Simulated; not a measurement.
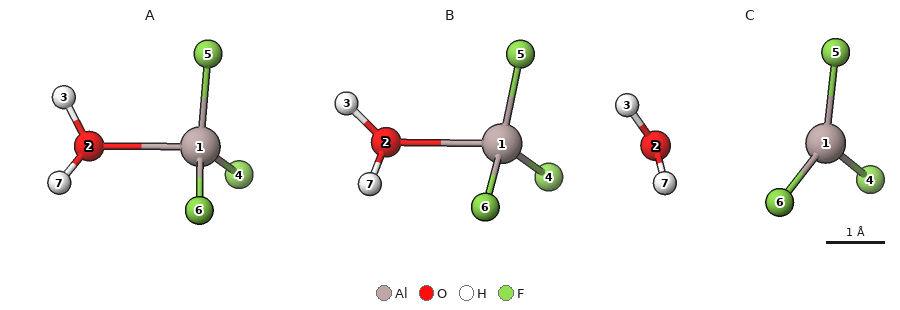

3 geometries from one relaxation of AlH$_{2}$OF$_{3}$, in shuffled order. The picture is a ball-and-stick view, seen face on.

The run was meant to prepare an end point of a later path (reaction) calculation, from a guessed geometry; whether the relaxed structure still is that end point isn't judged here.

Computed with an electronic-structure code, RHF/def2-SVP. (no spin polarisation; force threshold 0.03 eV/Å; at most 50 steps)

### Put them in the order of the run, from the start to the converged end.

C, B, A. They are steps 0, 3, 9, at +105.1 kJ/mol, +20.0 kJ/mol relative to the last. The largest move after the best rigid fit is that of H3, 0.70 Å. Largest moves by element: H 0.70 Å, O 0.59 Å, F 0.55 Å, Al 0.45 Å. Near-neighbour distances that change, for instance: Al1–O2 2.957 → 1.942 Å, O2–H7 0.971 → 0.951 Å, Al1–F4 1.629 → 1.646 Å, Al1–F6 1.667 → 1.654 Å. New bonds form, among them: Al1–O2 (2.96 → 1.94 Å). Bond angles that change, for instance: F4–Al1–F5 121.2° → 117.0°, H3–O2–H7 105.3° → 109.4°, F4–Al1–F6 119.4° → 117.1°. After 8 accepted moves (9 points after the start) the energy has fallen by 105.1 kJ/mol. Largest force component: 1.2 eV/Å at the start, 0.029 eV/Å at the end. The line search rejected the trial step at point 8 of the run, counted from 0. Cost: 11 s on 1 thread of Arm Neoverse V2, with other jobs on the host, peak memory 0.15 GiB.

Limits of the set-up: Hartree-Fock leaves out electron correlation.
